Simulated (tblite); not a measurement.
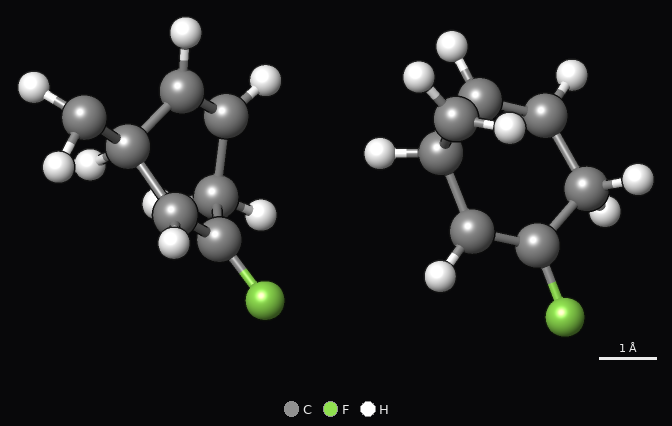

Two geometries of C7H8F (multiplicity 2), drawn at one scale. One is the start of a relaxation, the other its converged end. Style: ball-and-stick. Shown from a free direction.

These are results of GFN2-xTB geometry optimisation, gas phase (tblite 0.8.0), not measurements. 

**Which geometry has the lower energy?**

The right one is the relaxed one. The largest move after the best rigid fit is that of an H atom, 2.15 Å. Largest moves by element: H 2.15 Å, C 0.90 Å, F 0.76 Å. Some distances before and after: C–H 1.132 → 1.072 Å, C–H 1.131 → 1.096 Å, C–C 1.515 → 1.492 Å, C–H 1.064 → 1.081 Å. Among the angles between lasting bonds that change: H–C–H 103.2° → 118.8°, C–C–H 107.5° → 120.8°, C–C–C 115.3° → 104.5°. The energy falls by 20.3 kcal/mol in 139 geometry steps. The run took 1.2 s on 1 thread of Arm Neoverse N1, on a shared host.
